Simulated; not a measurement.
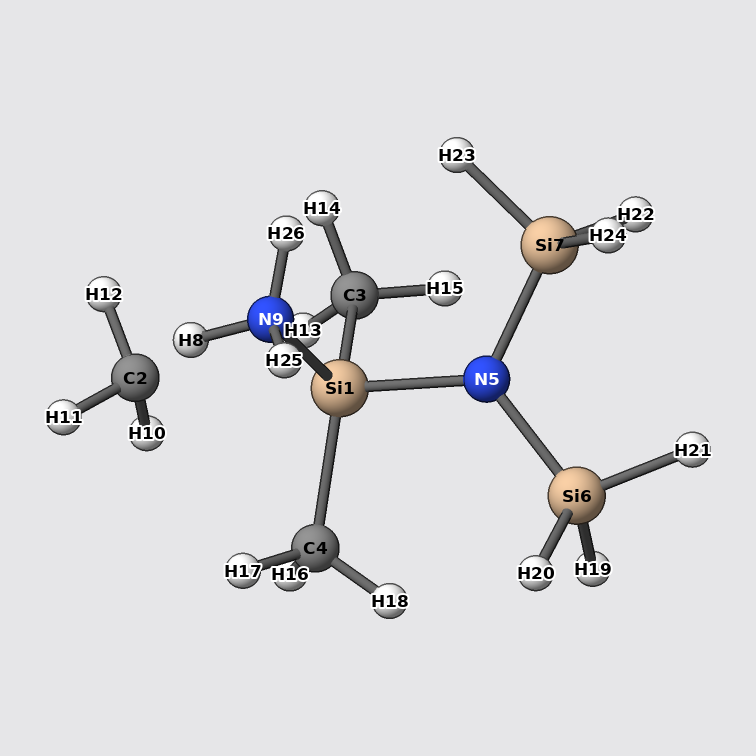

The questions are on Mulliken charges. The geometry was computed by a saddle-point search with PBE0-D4/def2-TZVP. Properties computed with RKS PBE0-D4/def2-TZVP.

Which atom carries the highest charge (most positive or least negative)?

Si1, H8 (0.32 e).

And the lowest?

C2 (−0.81 e).

List the Mulliken charges.

| atom | value (e) |
| --- | --- |
| Si1 | 0.32 |
| C2 | −0.81 |
| C3 | −0.43 |
| C4 | −0.45 |
| N5 | −0.35 |
| Si6 | 0.14 |
| Si7 | 0.14 |
| H8 | 0.32 |
| N9 | −0.44 |
| H10 | 0.12 |
| H11 | 0.13 |
| H12 | 0.13 |
| H13 | 0.15 |
| H14 | 0.14 |
| H15 | 0.15 |
| H16 | 0.15 |
| H17 | 0.14 |
| H18 | 0.15 |
| H19 | −0.03 |
| H20 | −0.04 |
| H21 | −0.03 |
| H22 | −0.03 |
| H23 | −0.06 |
| H24 | −0.03 |
| H25 | 0.26 |
| H26 | 0.26 |

Mulliken values depend strongly on the basis set and can even reverse the polarity of a bond.

Timing: the PBE0-D4/def2-TZVP vibrational analysis behind this (26 atoms in its input) needed 5 min of wall time on one NVIDIA H100 GPU, with 4 threads of AMD EPYC 7R13. The host and GPU were shared with other jobs. The program was a development build.
